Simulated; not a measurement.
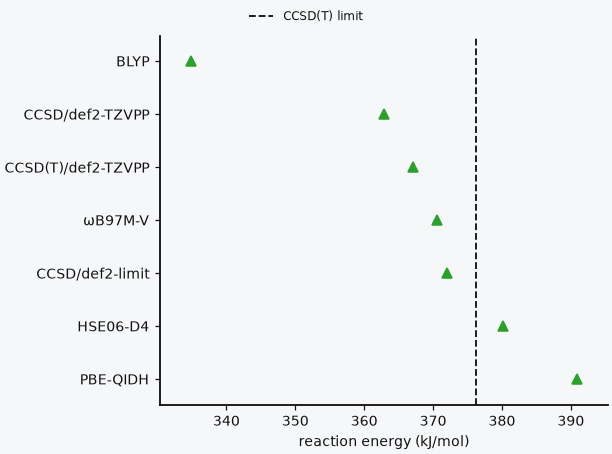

Electronic reaction energy of CH₈FNSi₂ (C[SiH2]N[SiH2]F) → CH₆FNSi (CN[SiH2]F) + SiH₂ ([SiH2]) [singlet] (SMILES in brackets) at several levels (functionals in def2-TZVPP unless a basis is named), isolated molecules at PBE0-D4 triple-zeta geometries, minima by their frequencies, no zero-point or thermal terms. The line is frozen-core CCSD(T) at the basis limit (MP2 extrapolated from triple and quadruple zeta, plus CCSD(T) less MP2 in a smaller set). PBE-QIDH holds a correlation term that converges slowly with the basis, so part of the distance to the limit is basis error. No dispersion term is added to BLYP and PBE-QIDH. The distance of CCSD/def2-TZVPP and CCSD(T)/def2-TZVPP to the limit includes basis error. The limit lies 9.1 kJ/mol from CCSD(T)/def2-TZVPP, so the line itself is uncertain by a part of that.

**What do zero-point energy and temperature add?**

Zero-point change −11.4 kJ/mol; at 298.15 K and 1 bar the CCSD(T) limit plus thermal terms gives an enthalpy of reaction of 368.7 and a free energy of 325.2 kJ/mol (harmonic PBE0-D4 modes, ideal gas).

**Which level comes closest to the line (CCSD(T) limit), and which misses most?**

Closest HSE06-D4 (380.2 kJ/mol), against 376.2 kJ/mol; farthest BLYP (334.8 kJ/mol).

Known limits of this run: one conformer of each flexible molecule.
